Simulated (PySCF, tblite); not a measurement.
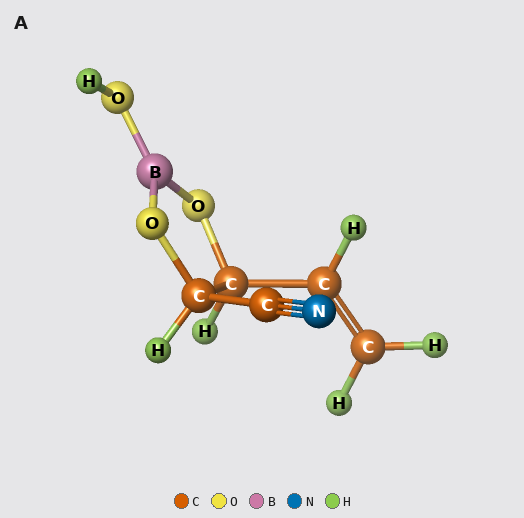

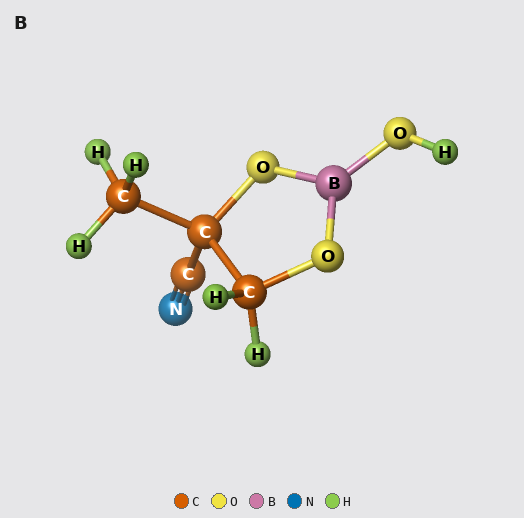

Two related species, optimised with GFN2-xTB; properties computed with PySCF 2.14.0. Both: charge 0, singlet.

> What are A and B?

A is C5H6BNO3 (C=C[C@@H]1OB(O)O[C@@H]1C#N), B is C4H6BNO3 (C[C@]1(C#N)COB(O)O1).

Compare them. With PBE0/pcSseg-1: dipole moment (D), HOMO–LUMO gap (eV), HOMO energy (Kohn–Sham orbital) (eV), shielding of B (ppm), Hirshfeld charge of B (e), IAO charge of B (e). With GFN2-xTB: mean B–O length (Å).

```csv
quantity,A,B
dipole moment (D),2.50,4.25
HOMO–LUMO gap (eV),7.78,8.90
HOMO energy (Kohn–Sham orbital) (eV),−8.20,−8.79
shielding of B (ppm),78.1,78.3
Hirshfeld charge of B (e),0.29,0.29
IAO charge of B (e),0.62,0.62
mean B–O length (Å),1.363,1.363
```

Each is one conformer, and GFN2-xTB frequency runs at these geometries show minima.

The geometry is semi-empirical. Around B such bond lengths and angles can be off by a tenth of an ångström or more and by several degrees, and values that hang on the shape move with them.

Wall-clock times with 15 to 16 atoms in the input: PBE0/pcSseg-1 NMR shielding in PySCF (2 runs), 51 to 76 s each. They ran on one thread of Arm Neoverse N1. The times give a sense of scale. The hosts were shared with other jobs.
